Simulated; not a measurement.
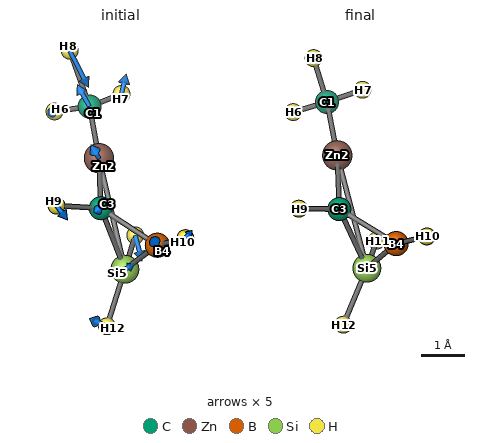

The structure of C2H7BSiZn (charge −1, multiplicity 2) before (left) and after (right) a relaxation, at one scale. The blue arrows give the displacements, magnified 5 times.

The picture is a ball-and-stick view, seen from a free direction.

The calculation used an electronic-structure code, UKS revPBE0-d4/pcseg-2.

The input:
```yaml
crystal:
  periodic: [false, false, false]
  atoms:
    - {symbol: C, position_ang: [-2.274358, 0.868643, 0.038205]}
    - {symbol: Zn, position_ang: [-0.527548, 0.455075, 0.225883]}
    - {symbol: C, position_ang: [1.200379, 0.042934, 0.602320]}
    - {symbol: B, position_ang: [2.416248, -0.069652, -0.507918]}
    - {symbol: Si, position_ang: [1.268727, -1.410766, -0.530430]}
    - {symbol: H, position_ang: [-2.998381, 0.230285, 0.481521]}
    - {symbol: H, position_ang: [-2.665910, 1.125235, -0.832301]}
    - {symbol: H, position_ang: [-2.674161, 2.036449, 0.846834]}
    - {symbol: H, position_ang: [1.405151, 0.035644, 1.827282]}
    - {symbol: H, position_ang: [3.373484, 0.716616, -0.637572]}
    - {symbol: H, position_ang: [-0.253876, -1.264032, -1.254505]}
    - {symbol: H, position_ang: [1.553669, -2.819621, -0.478159]}
basis:
  gaussian: {orbitals: pcseg-2}
total_charge: -1
magnetization: {spin_polarized: true, initial_magnetization: 1}
hamiltonian: {xc: {name: revPBE0}, dispersion: d4}
scf: {lower_state_search: light}
relax: {f_tol: 0.0001, max_steps: 2}
```

Launched with:
```bash
dft run in.yaml --threads 4 --pin off --events-out ev --progress --plain --max-ram 10444MiB
```

> What changed between the two?

The relaxation stopped without meeting its thresholds, so the last structure isn't shown to be converged. The input was poor on purpose: steps. After 1 geometry step the energy has fallen by 208.5 kJ/mol. The largest force component goes from 5.6 to 2 eV/Å. H8 moves most after the best rigid fit: 0.20 Å. By element the largest moves are H 0.20 Å, C 0.12 Å, Zn 0.09 Å, B 0.09 Å, Si 0.06 Å. Some distances before and after: C1–H8 1.476 → 1.174 Å, C3–H9 1.242 → 1.146 Å, Si5–H11 1.692 → 1.598 Å, C1–H7 0.988 → 1.063 Å. Among the angles between lasting bonds that change: C3–Si5–H11 99.3° → 105.7°, C3–Si5–H12 139.2° → 133.1°, H11–Si5–H12 106.2° → 100.0°. The run took 15 s on 4 threads of Intel Xeon Platinum 8488C (shared host).
